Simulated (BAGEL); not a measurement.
# SiHCl (SMILES [SiH]Cl) at PBE0/cc-pVTZ (density fitting with cc-pvqz-jkfit)

Aim: the energy change on altering one bond length of SiHCl at PBE0/cc-pVTZ (density fitting with cc-pvqz-jkfit), from 2 runs. 

The results are computed with BAGEL 1.2.2.

2 further runs of the same task are left out: 2 set aside as unsound or not needed.

### 1 The molecule

SiHCl: 3 atoms, total charge 0, spin state singlet. SMILES: `[SiH]Cl`. Geometry: relaxed at PBE0-D4/def2-TZVP.

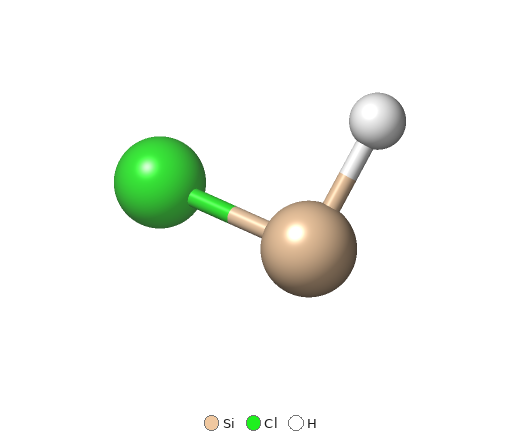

The structure, seen from a chosen angle (silicon light orange, chlorine green, hydrogen white).

### 2 A single-point energy at PBE0/cc-pVTZ (density fitting with cc-pvqz-jkfit)

The input, calc.json:

```json
{ "bagel": [

{
  "title": "molecule",
  "basis": "cc-pvtz.json",
  "df_basis": "cc-pvqz-jkfit",
  "angstrom": true,
  "geometry": [
    { "atom": "Si", "xyz": [   -0.548300,    0.570970,   -0.233910 ] },
    { "atom": "Cl", "xyz": [    1.275420,    0.352820,    0.736230 ] },
    { "atom": "H", "xyz": [   -0.727130,   -0.923790,   -0.502320 ] }
  ]
},
{
  "title": "ks",
  "xc_func": "pbe0"
},
{
  "title": "print",
  "file": "orbitals.molden",
  "orbitals": true
}

]}
```

The basis set cc-pVTZ is read from a file made from the Basis Set Exchange's data (not shown).

Command:

```
BAGEL_NUM_THREADS=1 BAGEL calc.json > calc.out
```

Log:

```text
* using 1 threads per process

  ===============================================================
  ===============================================================

  *** Geometry ***

  { "atom" : "Si", "xyz" : [     -1.036137,      1.078977,     -0.442026 ] },
  { "atom" : "Cl", "xyz" : [      2.410194,      0.666733,      1.391273 ] },
  { "atom" : "H", "xyz" : [     -1.374077,     -1.745710,     -0.949247 ] },

  Number of auxiliary basis functions:      347

  Since a DF basis is specified, we compute 2- and 3-index integrals:
    o Being stored without compression. Storage requirement is 0.019 GB

  Number of basis functions:       82
  Number of electrons      :       32

    * METHOD: MOLECULE                             0.10

  *** Kohn-Sham DFT ***

    * Removing 3527 points whose weight is below 1.00e-10
    * Grid points: 41191

  === Nuclear Repulsion ===
    68.8355159980

       - DIIS with orbital gradients will be used.

  === KS iteration (pbe0 / cc-pvtz.json) ===
      0       -718.66347034          0.11813857           0.16
      1       -730.51576993          0.16316064           0.12
      2       -733.55907768          0.11201415           0.14
      3       -743.33007417          0.09215771           0.16
      4       -749.78451142          0.02220601           0.19
      5       -749.98783498          0.01213668           0.16
      6       -750.03279469          0.00298342           0.16
      7       -750.03487815          0.00224855           0.16
      8       -750.03672977          0.00044267           0.15
      9       -750.03682932          0.00004511           0.15
     10       -750.03683027          0.00001085           0.15
     11       -750.03683033          0.00000296           0.15
     12       -750.03683033          0.00000088           0.13
     13       -750.03683033          0.00000023           0.15
     14       -750.03683033          0.00000013           0.16
     15       -750.03683033          0.00000003           0.14
     16       -750.03683033          0.00000001           0.16
    * SCF iteration converged.

    * Permanent dipole moment:
           (    0.332991,     0.066626,     0.189299) a.u.

    * METHOD: KS                                   2.83

    * METHOD: PRINT                                0.01

  ===============================================================
```

Wall time 5.1 s (1 thread of Intel Xeon 6975P-C (Granite Rapids), shared host); peak memory 0.18 GiB.

### 3 The distorted shape at the same level

The input, job.json:

```json
{ "bagel" : [

{
  "title" : "molecule",
  "basis" : "cc-pvtz.json",
  "df_basis" : "cc-pvqz-jkfit",
  "angstrom" : true,
  "geometry" : [
    { "atom" : "Si", "xyz" : [      -1.095375,       0.636410,      -0.524930 ] },
    { "atom" : "Cl", "xyz" : [       1.275420,       0.352820,       0.736230 ] },
    { "atom" : "H", "xyz" : [      -1.274205,      -0.858350,      -0.793340 ] }
  ]
},

{
  "title" : "ks",
  "xc_func" : "pbe0"
},

{
  "title" : "print",
  "file" : "orbitals.molden",
  "orbitals" : true
}

]}
```

The basis set cc-pVTZ is read from a file made from the Basis Set Exchange's data (not shown).

Command:

```
BAGEL_NUM_THREADS=1 BAGEL job.json > job.out
```

Log:

```text
* using 1 threads per process

  ===============================================================
  ===============================================================

  *** Geometry ***

  { "atom" : "Si", "xyz" : [     -2.069959,      1.202641,     -0.991974 ] },
  { "atom" : "Cl", "xyz" : [      2.410194,      0.666733,      1.391273 ] },
  { "atom" : "H", "xyz" : [     -2.407898,     -1.622046,     -1.499195 ] },

  Number of auxiliary basis functions:      347

  Since a DF basis is specified, we compute 2- and 3-index integrals:
    o Being stored without compression. Storage requirement is 0.019 GB

  Number of basis functions:       82
  Number of electrons      :       32

    * METHOD: MOLECULE                             0.16

  *** Kohn-Sham DFT ***

    * Removing 3048 points whose weight is below 1.00e-10
    * Grid points: 41670

  === Nuclear Repulsion ===
    54.2877100931

       - DIIS with orbital gradients will be used.

  === KS iteration (pbe0 / cc-pvtz.json) ===
      0       -710.05081226          0.11907116           0.29
      1       -625.08707989          0.44115220           0.17
      2       -578.94868319          0.12267308           0.17
      3       -520.33586875          0.12857801           0.15
      4       -747.30672251          0.06905274           0.11
      5       -748.68884836          0.04108530           0.11
      6       -747.12133217          0.06724567           0.11
      7       -747.66103480          0.05818213           0.11
      8       -748.01374592          0.05125281           0.11
      9       -742.16095017          0.07706202           0.15
     10       -749.78420371          0.01597640           0.12
     11       -749.97536635          0.00476959           0.17
     12       -749.98590608          0.00127103           0.21
     13       -749.98666922          0.00023404           0.12
     14       -749.98668162          0.00013031           0.10
     15       -749.98668943          0.00001855           0.17
     16       -749.98668963          0.00000544           0.18
     17       -749.98668964          0.00000211           0.17
     18       -749.98668965          0.00000026           0.18
     19       -749.98668965          0.00000015           0.17
     20       -749.98668965          0.00000003           0.18
     21       -749.98668965          0.00000001           0.13
    * SCF iteration converged.

    * Permanent dipole moment:
           (    1.570136,    -0.047564,     0.851260) a.u.

    * METHOD: KS                                   3.62

    * METHOD: PRINT                                0.01

  ===============================================================
```

Run time: 6 s. Hardware: 1 thread of Intel Xeon 6975P-C (Granite Rapids), shared host; peak memory 0.18 GiB.

### 4 Outcome

At PBE0/cc-pVTZ (density fitting with cc-pvqz-jkfit):

| quantity | value |
| --- | --- |
| first shape: total energy | -750.03683 Eh |
| first shape: dipole moment | 0.99 D |
| first shape: HOMO energy | -7.00 eV |
| first shape: LUMO energy | -2.98 eV |
| first shape: HOMO–LUMO gap | 4.02 eV |
| distorted shape: total energy | -749.98669 Eh |
| distorted shape: dipole moment | 4.54 D |
| distorted shape: HOMO energy | -7.76 eV |
| distorted shape: LUMO energy | -4.05 eV |
| distorted shape: HOMO–LUMO gap | 3.71 eV |
| energy change with the Si1–Cl2 bond stretched from 2.077 to 2.700 Å | 1.364 eV |

What this shows: With the Si1–Cl2 bond stretched from 2.077 to 2.700 Å the energy rises by 1.36 eV (132 kJ/mol).
